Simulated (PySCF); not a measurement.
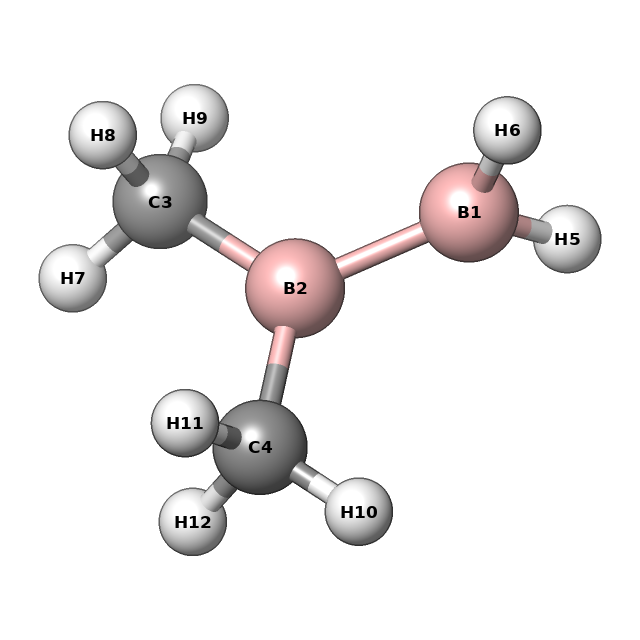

Computed geometry: PBE0-D3(BJ)/def2-SVP optimisation. No frequency run is at hand to confirm it as a minimum. Properties computed with BHandHLYP/pcJ-1 indirect spin-spin coupling, non-relativistic, gas phase (PySCF 2.14.0). Isotopes: 11B, 13C, 1H.

Give the spin–spin coupling constants of these pairs, with the number of bonds between them: B1/H6, B1/B2, B2/C4, B2/C3, B2/H12, B2/H10, B2/H11, B1/H10, B1/H12, B1/H7, B1/H8.

```
   pair  bonds apart  J (Hz)
 B1, H6            1   129.1
 B1, B2            1    75.6
 B2, C4            1    50.4
 B2, C3            1    52.5
B2, H12            2    −6.8
B2, H10            2    −4.2
B2, H11            2    −6.5
B1, H10            3     4.4
B1, H12            3     3.8
 B1, H7            3     6.7
 B1, H8            3    −0.8
```

The BHandHLYP/pcJ-1 indirect spin-spin coupling run behind this (12 atoms in its input) needed 20 s of wall time on one thread of Arm Neoverse V1, with a peak memory of 0.75 GiB. The host was shared with other jobs.
